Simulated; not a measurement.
**Run report: GaH2ClF, molecular dynamics (part 1 of 5)**

- system: GaH2ClF, multiplicity 2
- method: UKS PBE0-D4/def2-SVP

It belongs to a series of runs on one base structure; here: dynamics from the highest image of the converged band.

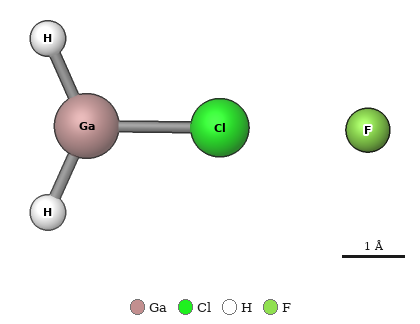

The structure as given in the input (ball-and-stick view, seen on its broad side). Sticks mark near contacts. Bond lengths as drawn: Cl–Ga 2.17 Å and Ga–H 1.56 Å.

### Input
```yaml
crystal:
  periodic: [false, false, false]
  atoms:
    - { symbol: Ga, position_ang: [0.147742, -0.22304, -0.02429] }
    - { symbol: Cl, position_ang: [-0.156972, 0.197174, 2.083414] }
    - { symbol: H, position_ang: [1.406905, -1.087926, -0.321798] }
    - { symbol: H, position_ang: [-0.938361, 0.389359, -0.955619] }
    - { symbol: F, position_ang: [-0.459313, 0.724435, 4.428292] }
magnetization:
  spin_polarized: true
  initial_magnetization: 1
basis:
  gaussian: { orbitals: def2-SVP }
hamiltonian:
  xc: pbe0
  dispersion: d4
md:
  timestep: 0.5
  n_steps: 200
  ensemble: nve
  temperature: 100.0
  initial_velocities: maxwell_boltzmann
  seed: 5221
```

Hardware: 2 threads of Arm Neoverse V2, 24 GiB of memory available, shared host.

Command:
```bash
dft run input.yaml --threads 2 --pin off --max-ram 3072MiB --backend cpu --events-out ev --progress --plain --runs-dir out
```

### The program's output
```
Engine: dft, aarch64-unknown-linux-gnu
Functional definition: PBE0
  parameter a = 0.25
  parameter kappa = 0.804
  parameter beta = 0.06672455060314922
  exchange = (1 - a)*pbe_x(kappa = kappa, mu = beta*pi^2/3) + a*exact_x
  correlation = pbe_c(beta = beta)
755 factors; integrals over basis functions are off by at most 4.1e-4 eV
mean field evaluation 1: about -67612.1815 eV, gradient 3.8e1 eV
mean field evaluation 2: about -67269.1699 eV, gradient 1.3e2 eV
mean field evaluation 4: about -67613.8908 eV, gradient 2.8e1 eV
mean field evaluation 8: about -67621.0051 eV, gradient 6.7e0 eV
mean field evaluation 16: about -67621.2063 eV, gradient 2.9e-2 eV
mean field evaluation 32: about -67621.4536 eV, gradient 5.8e-1 eV
mean field -67621.54822789 eV, -2485.0460618432 hartree, gradient 1.4e-5 eV, S^2 0.751928; 4 other end points of the search recorded, 0 dependent functions left out
the calculation of the forces begins
reference -67621.54825220 eV, -2485.0460627366 hartree; 30, 29 occupied and 44, 45 virtual orbitals, 755 factors
md step     0: t =     0.00 fs  T =   100.0 K  F+E_penalty+E_count = -67621.61231135 eV  E_kin = 0.038778 eV  conserved = -67621.57353335 eV  (131 SCF iters)
these checks for a lower state are left out or cut short: starts, cluster_reference, orbital_swaps, neighbouring_geometries, increment
755 factors; integrals over basis functions are off by at most 4.2e-4 eV
mean field -67621.54816110 eV, -2485.0460593887 hartree, gradient 8.4e-7 eV, S^2 0.751923; 0 other end points of the search recorded, 0 dependent functions left out
the calculation of the forces begins
reference -67621.54818541 eV, -2485.0460602820 hartree; 30, 29 occupied and 44, 45 virtual orbitals, 755 factors
md step     1: t =     0.50 fs  T =    99.8 K  F+E_penalty+E_count = -67621.61224462 eV  E_kin = 0.038712 eV  conserved = -67621.57353276 eV  (85 SCF iters)
[... from here on the SCF iterations and repeated set-up lines of each step are left out, up to the last step ...]
md step     2: t =     1.00 fs  T =    99.3 K  F+E_penalty+E_count = -67621.61203444 eV  E_kin = 0.038503 eV  conserved = -67621.57353117 eV  (84 SCF iters)
md step     3: t =     1.50 fs  T =    98.5 K  F+E_penalty+E_count = -67621.61170597 eV  E_kin = 0.038177 eV  conserved = -67621.57352899 eV  (87 SCF iters)
md step     4: t =     2.00 fs  T =    97.4 K  F+E_penalty+E_count = -67621.61129549 eV  E_kin = 0.037769 eV  conserved = -67621.57352629 eV  (86 SCF iters)
md step     5: t =     2.50 fs  T =    96.2 K  F+E_penalty+E_count = -67621.61084605 eV  E_kin = 0.037322 eV  conserved = -67621.57352362 eV  (86 SCF iters)
md step     6: t =     3.00 fs  T =    95.1 K  F+E_penalty+E_count = -67621.61040071 eV  E_kin = 0.036879 eV  conserved = -67621.57352125 eV  (86 SCF iters)
md step     7: t =     3.50 fs  T =    94.1 K  F+E_penalty+E_count = -67621.60999721 eV  E_kin = 0.036478 eV  conserved = -67621.57351939 eV  (85 SCF iters)
md step     8: t =     4.00 fs  T =    93.2 K  F+E_penalty+E_count = -67621.60966340 eV  E_kin = 0.036145 eV  conserved = -67621.57351852 eV  (85 SCF iters)
md step     9: t =     4.50 fs  T =    92.6 K  F+E_penalty+E_count = -67621.60941308 eV  E_kin = 0.035894 eV  conserved = -67621.57351860 eV  (86 SCF iters)
md step    10: t =     5.00 fs  T =    92.1 K  F+E_penalty+E_count = -67621.60924483 eV  E_kin = 0.035725 eV  conserved = -67621.57351946 eV  (86 SCF iters)
md step    11: t =     5.50 fs  T =    91.9 K  F+E_penalty+E_count = -67621.60914277 eV  E_kin = 0.035622 eV  conserved = -67621.57352113 eV  (86 SCF iters)
md step    12: t =     6.00 fs  T =    91.7 K  F+E_penalty+E_count = -67621.60907846 eV  E_kin = 0.035555 eV  conserved = -67621.57352340 eV  (86 SCF iters)
md step    13: t =     6.50 fs  T =    91.5 K  F+E_penalty+E_count = -67621.60901507 eV  E_kin = 0.035489 eV  conserved = -67621.57352592 eV  (86 SCF iters)
md step    14: t =     7.00 fs  T =    91.2 K  F+E_penalty+E_count = -67621.60891259 eV  E_kin = 0.035384 eV  conserved = -67621.57352828 eV  (87 SCF iters)
md step    15: t =     7.50 fs  T =    90.8 K  F+E_penalty+E_count = -67621.60873369 eV  E_kin = 0.035204 eV  conserved = -67621.57352993 eV  (85 SCF iters)
md step    16: t =     8.00 fs  T =    90.0 K  F+E_penalty+E_count = -67621.60845007 eV  E_kin = 0.034919 eV  conserved = -67621.57353098 eV  (87 SCF iters)
md step    17: t =     8.50 fs  T =    89.0 K  F+E_penalty+E_count = -67621.60804601 eV  E_kin = 0.034515 eV  conserved = -67621.57353099 eV  (86 SCF iters)
md step    18: t =     9.00 fs  T =    87.7 K  F+E_penalty+E_count = -67621.60752231 eV  E_kin = 0.033992 eV  conserved = -67621.57352995 eV  (87 SCF iters)
md step    19: t =     9.50 fs  T =    86.1 K  F+E_penalty+E_count = -67621.60689676 eV  E_kin = 0.033369 eV  conserved = -67621.57352787 eV  (86 SCF iters)
md step    20: t =    10.00 fs  T =    84.3 K  F+E_penalty+E_count = -67621.60620262 eV  E_kin = 0.032678 eV  conserved = -67621.57352508 eV  (86 SCF iters)
md step    21: t =    10.50 fs  T =    82.4 K  F+E_penalty+E_count = -67621.60548436 eV  E_kin = 0.031962 eV  conserved = -67621.57352205 eV  (86 SCF iters)
md step    22: t =    11.00 fs  T =    80.6 K  F+E_penalty+E_count = -67621.60479135 eV  E_kin = 0.031272 eV  conserved = -67621.57351905 eV  (87 SCF iters)
md step    23: t =    11.50 fs  T =    79.1 K  F+E_penalty+E_count = -67621.60417127 eV  E_kin = 0.030655 eV  conserved = -67621.57351661 eV  (48 SCF iters)
md step    24: t =    12.00 fs  T =    77.7 K  F+E_penalty+E_count = -67621.60366279 eV  E_kin = 0.030148 eV  conserved = -67621.57351509 eV  (48 SCF iters)
md step    25: t =    12.50 fs  T =    76.8 K  F+E_penalty+E_count = -67621.60329000 eV  E_kin = 0.029775 eV  conserved = -67621.57351471 eV  (50 SCF iters)
md step    26: t =    13.00 fs  T =    76.2 K  F+E_penalty+E_count = -67621.60305894 eV  E_kin = 0.029543 eV  conserved = -67621.57351550 eV  (50 SCF iters)
md step    27: t =    13.50 fs  T =    75.9 K  F+E_penalty+E_count = -67621.60295718 eV  E_kin = 0.029440 eV  conserved = -67621.57351730 eV  (49 SCF iters)
md step    28: t =    14.00 fs  T =    75.9 K  F+E_penalty+E_count = -67621.60295624 eV  E_kin = 0.029436 eV  conserved = -67621.57351980 eV  (49 SCF iters)
md step    29: t =    14.50 fs  T =    76.1 K  F+E_penalty+E_count = -67621.60301659 eV  E_kin = 0.029494 eV  conserved = -67621.57352256 eV  (49 SCF iters)
md step    30: t =    15.00 fs  T =    76.3 K  F+E_penalty+E_count = -67621.60309435 eV  E_kin = 0.029569 eV  conserved = -67621.57352515 eV  (85 SCF iters)
md step    31: t =    15.50 fs  T =    76.4 K  F+E_penalty+E_count = -67621.60314833 eV  E_kin = 0.029621 eV  conserved = -67621.57352715 eV  (85 SCF iters)
md step    32: t =    16.00 fs  T =    76.4 K  F+E_penalty+E_count = -67621.60314650 eV  E_kin = 0.029618 eV  conserved = -67621.57352820 eV  (98 SCF iters)
md step    33: t =    16.50 fs  T =    76.2 K  F+E_penalty+E_count = -67621.60307082 eV  E_kin = 0.029543 eV  conserved = -67621.57352819 eV  (86 SCF iters)
md step    34: t =    17.00 fs  T =    75.8 K  F+E_penalty+E_count = -67621.60291977 eV  E_kin = 0.029393 eV  conserved = -67621.57352725 eV  (48 SCF iters)
md step    35: t =    17.50 fs  T =    75.3 K  F+E_penalty+E_count = -67621.60270806 eV  E_kin = 0.029182 eV  conserved = -67621.57352557 eV  (47 SCF iters)
md step    36: t =    18.00 fs  T =    74.6 K  F+E_penalty+E_count = -67621.60246398 eV  E_kin = 0.028941 eV  conserved = -67621.57352315 eV  (48 SCF iters)
md step    37: t =    18.50 fs  T =    74.0 K  F+E_penalty+E_count = -67621.60222590 eV  E_kin = 0.028705 eV  conserved = -67621.57352054 eV  (47 SCF iters)
md step    38: t =    19.00 fs  T =    73.5 K  F+E_penalty+E_count = -67621.60203594 eV  E_kin = 0.028518 eV  conserved = -67621.57351799 eV  (47 SCF iters)
md step    39: t =    19.50 fs  T =    73.3 K  F+E_penalty+E_count = -67621.60193462 eV  E_kin = 0.028419 eV  conserved = -67621.57351590 eV  (48 SCF iters)
md step    40: t =    20.00 fs  T =    73.3 K  F+E_penalty+E_count = -67621.60195516 eV  E_kin = 0.028441 eV  conserved = -67621.57351455 eV  (48 SCF iters)
md step    41: t =    20.50 fs  T =    73.8 K  F+E_penalty+E_count = -67621.60211910 eV  E_kin = 0.028605 eV  conserved = -67621.57351411 eV  (49 SCF iters)
md step    42: t =    21.00 fs  T =    74.6 K  F+E_penalty+E_count = -67621.60243343 eV  E_kin = 0.028919 eV  conserved = -67621.57351465 eV  (49 SCF iters)
md step    43: t =    21.50 fs  T =    75.7 K  F+E_penalty+E_count = -67621.60288950 eV  E_kin = 0.029374 eV  conserved = -67621.57351599 eV  (49 SCF iters)
md step    44: t =    22.00 fs  T =    77.2 K  F+E_penalty+E_count = -67621.60346443 eV  E_kin = 0.029946 eV  conserved = -67621.57351818 eV  (49 SCF iters)
md step    45: t =    22.50 fs  T =    78.9 K  F+E_penalty+E_count = -67621.60412333 eV  E_kin = 0.030602 eV  conserved = -67621.57352085 eV  (47 SCF iters)
md step    46: t =    23.00 fs  T =    80.7 K  F+E_penalty+E_count = -67621.60482410 eV  E_kin = 0.031300 eV  conserved = -67621.57352363 eV  (48 SCF iters)
md step    47: t =    23.50 fs  T =    82.5 K  F+E_penalty+E_count = -67621.60552280 eV  E_kin = 0.031997 eV  conserved = -67621.57352617 eV  (47 SCF iters)
md step    48: t =    24.00 fs  T =    84.2 K  F+E_penalty+E_count = -67621.60617933 eV  E_kin = 0.032651 eV  conserved = -67621.57352799 eV  (48 SCF iters)
md step    49: t =    24.50 fs  T =    85.7 K  F+E_penalty+E_count = -67621.60676345 eV  E_kin = 0.033234 eV  conserved = -67621.57352907 eV  (88 SCF iters)
md step    50: t =    25.00 fs  T =    87.0 K  F+E_penalty+E_count = -67621.60725831 eV  E_kin = 0.033729 eV  conserved = -67621.57352912 eV  (87 SCF iters)
md step    51: t =    25.50 fs  T =    88.0 K  F+E_penalty+E_count = -67621.60766352 eV  E_kin = 0.034135 eV  conserved = -67621.57352820 eV  (87 SCF iters)
md step    52: t =    26.00 fs  T =    88.9 K  F+E_penalty+E_count = -67621.60799502 eV  E_kin = 0.034469 eV  conserved = -67621.57352631 eV  (86 SCF iters)
md step    53: t =    26.50 fs  T =    89.6 K  F+E_penalty+E_count = -67621.60828308 eV  E_kin = 0.034759 eV  conserved = -67621.57352381 eV  (86 SCF iters)
md step    54: t =    27.00 fs  T =    90.4 K  F+E_penalty+E_count = -67621.60856749 eV  E_kin = 0.035046 eV  conserved = -67621.57352110 eV  (49 SCF iters)
md step    55: t =    27.50 fs  T =    91.2 K  F+E_penalty+E_count = -67621.60889135 eV  E_kin = 0.035373 eV  conserved = -67621.57351867 eV  (47 SCF iters)
md step    56: t =    28.00 fs  T =    92.3 K  F+E_penalty+E_count = -67621.60929391 eV  E_kin = 0.035777 eV  conserved = -67621.57351685 eV  (48 SCF iters)
md step    57: t =    28.50 fs  T =    93.6 K  F+E_penalty+E_count = -67621.60980414 eV  E_kin = 0.036288 eV  conserved = -67621.57351601 eV  (47 SCF iters)
md step    58: t =    29.00 fs  T =    95.2 K  F+E_penalty+E_count = -67621.61043549 eV  E_kin = 0.036919 eV  conserved = -67621.57351630 eV  (47 SCF iters)
md step    59: t =    29.50 fs  T =    97.1 K  F+E_penalty+E_count = -67621.61118333 eV  E_kin = 0.037666 eV  conserved = -67621.57351772 eV  (48 SCF iters)
md step    60: t =    30.00 fs  T =    99.3 K  F+E_penalty+E_count = -67621.61202525 eV  E_kin = 0.038505 eV  conserved = -67621.57352006 eV  (49 SCF iters)
md step    61: t =    30.50 fs  T =   101.6 K  F+E_penalty+E_count = -67621.61292426 eV  E_kin = 0.039401 eV  conserved = -67621.57352297 eV  (49 SCF iters)
md step    62: t =    31.00 fs  T =   103.9 K  F+E_penalty+E_count = -67621.61383430 eV  E_kin = 0.040308 eV  conserved = -67621.57352600 eV  (49 SCF iters)
md step    63: t =    31.50 fs  T =   106.2 K  F+E_penalty+E_count = -67621.61470714 eV  E_kin = 0.041178 eV  conserved = -67621.57352873 eV  (48 SCF iters)
md step    64: t =    32.00 fs  T =   108.2 K  F+E_penalty+E_count = -67621.61549939 eV  E_kin = 0.041969 eV  conserved = -67621.57353076 eV  (48 SCF iters)
md step    65: t =    32.50 fs  T =   110.0 K  F+E_penalty+E_count = -67621.61617856 eV  E_kin = 0.042647 eV  conserved = -67621.57353176 eV  (86 SCF iters)
md step    66: t =    33.00 fs  T =   111.4 K  F+E_penalty+E_count = -67621.61672751 eV  E_kin = 0.043196 eV  conserved = -67621.57353175 eV  (87 SCF iters)
md step    67: t =    33.50 fs  T =   112.5 K  F+E_penalty+E_count = -67621.61714590 eV  E_kin = 0.043615 eV  conserved = -67621.57353072 eV  (95 SCF iters)
md step    68: t =    34.00 fs  T =   113.3 K  F+E_penalty+E_count = -67621.61744996 eV  E_kin = 0.043921 eV  conserved = -67621.57352907 eV  (87 SCF iters)
md step    69: t =    34.50 fs  T =   113.8 K  F+E_penalty+E_count = -67621.61766871 eV  E_kin = 0.044142 eV  conserved = -67621.57352682 eV  (49 SCF iters)
md step    70: t =    35.00 fs  T =   114.3 K  F+E_penalty+E_count = -67621.61783996 eV  E_kin = 0.044316 eV  conserved = -67621.57352423 eV  (48 SCF iters)
md step    71: t =    35.50 fs  T =   114.7 K  F+E_penalty+E_count = -67621.61800473 eV  E_kin = 0.044483 eV  conserved = -67621.57352184 eV  (48 SCF iters)
md step    72: t =    36.00 fs  T =   115.2 K  F+E_penalty+E_count = -67621.61820084 eV  E_kin = 0.044681 eV  conserved = -67621.57351987 eV  (49 SCF iters)
md step    73: t =    36.50 fs  T =   115.9 K  F+E_penalty+E_count = -67621.61845820 eV  E_kin = 0.044939 eV  conserved = -67621.57351877 eV  (48 SCF iters)
md step    74: t =    37.00 fs  T =   116.8 K  F+E_penalty+E_count = -67621.61879418 eV  E_kin = 0.045276 eV  conserved = -67621.57351860 eV  (49 SCF iters)
md step    75: t =    37.50 fs  T =   117.8 K  F+E_penalty+E_count = -67621.61921161 eV  E_kin = 0.045692 eV  conserved = -67621.57351938 eV  (48 SCF iters)
md step    76: t =    38.00 fs  T =   119.1 K  F+E_penalty+E_count = -67621.61969820 eV  E_kin = 0.046177 eV  conserved = -67621.57352101 eV  (48 SCF iters)
md step    77: t =    38.50 fs  T =   120.4 K  F+E_penalty+E_count = -67621.62022811 eV  E_kin = 0.046705 eV  conserved = -67621.57352329 eV  (86 SCF iters)
md step    78: t =    39.00 fs  T =   121.8 K  F+E_penalty+E_count = -67621.62076526 eV  E_kin = 0.047239 eV  conserved = -67621.57352589 eV  (85 SCF iters)
md step    79: t =    39.50 fs  T =   123.1 K  F+E_penalty+E_count = -67621.62126821 eV  E_kin = 0.047740 eV  conserved = -67621.57352850 eV  (85 SCF iters)
md step    80: t =    40.00 fs  T =   124.2 K  F+E_penalty+E_count = -67621.62169556 eV  E_kin = 0.048165 eV  conserved = -67621.57353060 eV  (47 SCF iters)
md step    81: t =    40.50 fs  T =   125.0 K  F+E_penalty+E_count = -67621.62201239 eV  E_kin = 0.048480 eV  conserved = -67621.57353213 eV  (86 SCF iters)
md step    82: t =    41.00 fs  T =   125.5 K  F+E_penalty+E_count = -67621.62219477 eV  E_kin = 0.048662 eV  conserved = -67621.57353270 eV  (85 SCF iters)
md step    83: t =    41.50 fs  T =   125.6 K  F+E_penalty+E_count = -67621.62223412 eV  E_kin = 0.048702 eV  conserved = -67621.57353226 eV  (87 SCF iters)
md step    84: t =    42.00 fs  T =   125.3 K  F+E_penalty+E_count = -67621.62213876 eV  E_kin = 0.048608 eV  conserved = -67621.57353072 eV  (86 SCF iters)
md step    85: t =    42.50 fs  T =   124.8 K  F+E_penalty+E_count = -67621.62193361 eV  E_kin = 0.048405 eV  conserved = -67621.57352833 eV  (86 SCF iters)
md step    86: t =    43.00 fs  T =   124.1 K  F+E_penalty+E_count = -67621.62165686 eV  E_kin = 0.048131 eV  conserved = -67621.57352543 eV  (86 SCF iters)
md step    87: t =    43.50 fs  T =   123.3 K  F+E_penalty+E_count = -67621.62135466 eV  E_kin = 0.047832 eV  conserved = -67621.57352245 eV  (47 SCF iters)
md step    88: t =    44.00 fs  T =   122.6 K  F+E_penalty+E_count = -67621.62107433 eV  E_kin = 0.047554 eV  conserved = -67621.57351984 eV  (84 SCF iters)
md step    89: t =    44.50 fs  T =   122.1 K  F+E_penalty+E_count = -67621.62085721 eV  E_kin = 0.047339 eV  conserved = -67621.57351801 eV  (86 SCF iters)
md step    90: t =    45.00 fs  T =   121.8 K  F+E_penalty+E_count = -67621.62073224 eV  E_kin = 0.047215 eV  conserved = -67621.57351725 eV  (83 SCF iters)
md step    91: t =    45.50 fs  T =   121.7 K  F+E_penalty+E_count = -67621.62071149 eV  E_kin = 0.047194 eV  conserved = -67621.57351765 eV  (86 SCF iters)
md step    92: t =    46.00 fs  T =   121.9 K  F+E_penalty+E_count = -67621.62078848 eV  E_kin = 0.047269 eV  conserved = -67621.57351915 eV  (86 SCF iters)
md step    93: t =    46.50 fs  T =   122.3 K  F+E_penalty+E_count = -67621.62093948 eV  E_kin = 0.047418 eV  conserved = -67621.57352148 eV  (85 SCF iters)
md step    94: t =    47.00 fs  T =   122.8 K  F+E_penalty+E_count = -67621.62112767 eV  E_kin = 0.047603 eV  conserved = -67621.57352419 eV  (104 SCF iters)
md step    95: t =    47.50 fs  T =   123.2 K  F+E_penalty+E_count = -67621.62130952 eV  E_kin = 0.047783 eV  conserved = -67621.57352691 eV  (85 SCF iters)
md step    96: t =    48.00 fs  T =   123.6 K  F+E_penalty+E_count = -67621.62144187 eV  E_kin = 0.047913 eV  conserved = -67621.57352922 eV  (89 SCF iters)
md step    97: t =    48.50 fs  T =   123.7 K  F+E_penalty+E_count = -67621.62148885 eV  E_kin = 0.047958 eV  conserved = -67621.57353064 eV  (88 SCF iters)
md step    98: t =    49.00 fs  T =   123.5 K  F+E_penalty+E_count = -67621.62142773 eV  E_kin = 0.047897 eV  conserved = -67621.57353102 eV  (86 SCF iters)
md step    99: t =    49.50 fs  T =   123.1 K  F+E_penalty+E_count = -67621.62125218 eV  E_kin = 0.047722 eV  conserved = -67621.57353025 eV  (86 SCF iters)
md step   100: t =    50.00 fs  T =   122.3 K  F+E_penalty+E_count = -67621.62097334 eV  E_kin = 0.047445 eV  conserved = -67621.57352862 eV  (86 SCF iters)
md step   101: t =    50.50 fs  T =   121.4 K  F+E_penalty+E_count = -67621.62061760 eV  E_kin = 0.047091 eV  conserved = -67621.57352620 eV  (86 SCF iters)
md step   102: t =    51.00 fs  T =   120.4 K  F+E_penalty+E_count = -67621.62022334 eV  E_kin = 0.046700 eV  conserved = -67621.57352344 eV  (85 SCF iters)
md step   103: t =    51.50 fs  T =   119.4 K  F+E_penalty+E_count = -67621.61983502 eV  E_kin = 0.046314 eV  conserved = -67621.57352061 eV  (85 SCF iters)
md step   104: t =    52.00 fs  T =   118.6 K  F+E_penalty+E_count = -67621.61949760 eV  E_kin = 0.045979 eV  conserved = -67621.57351814 eV  (86 SCF iters)
md step   105: t =    52.50 fs  T =   117.9 K  F+E_penalty+E_count = -67621.61925034 eV  E_kin = 0.045734 eV  conserved = -67621.57351634 eV  (85 SCF iters)
md step   106: t =    53.00 fs  T =   117.6 K  F+E_penalty+E_count = -67621.61912180 eV  E_kin = 0.045606 eV  conserved = -67621.57351532 eV  (83 SCF iters)
md step   107: t =    53.50 fs  T =   117.6 K  F+E_penalty+E_count = -67621.61912673 eV  E_kin = 0.045611 eV  conserved = -67621.57351540 eV  (85 SCF iters)
md step   108: t =    54.00 fs  T =   118.0 K  F+E_penalty+E_count = -67621.61926380 eV  E_kin = 0.045747 eV  conserved = -67621.57351644 eV  (84 SCF iters)
md step   109: t =    54.50 fs  T =   118.6 K  F+E_penalty+E_count = -67621.61951649 eV  E_kin = 0.045998 eV  conserved = -67621.57351830 eV  (84 SCF iters)
md step   110: t =    55.00 fs  T =   119.5 K  F+E_penalty+E_count = -67621.61985520 eV  E_kin = 0.046335 eV  conserved = -67621.57352060 eV  (84 SCF iters)
md step   111: t =    55.50 fs  T =   120.5 K  F+E_penalty+E_count = -67621.62024195 eV  E_kin = 0.046719 eV  conserved = -67621.57352327 eV  (86 SCF iters)
md step   112: t =    56.00 fs  T =   121.5 K  F+E_penalty+E_count = -67621.62063475 eV  E_kin = 0.047109 eV  conserved = -67621.57352561 eV  (86 SCF iters)
md step   113: t =    56.50 fs  T =   122.4 K  F+E_penalty+E_count = -67621.62099477 eV  E_kin = 0.047467 eV  conserved = -67621.57352756 eV  (87 SCF iters)
md step   114: t =    57.00 fs  T =   123.2 K  F+E_penalty+E_count = -67621.62129109 eV  E_kin = 0.047762 eV  conserved = -67621.57352870 eV  (88 SCF iters)
```

The PBE0-D4/def2-SVP dynamics run behind this (5 atoms in its input) took 10 min on 2 threads of Arm Neoverse V2. The machine was shared, so the time is rough. The program was a development build.
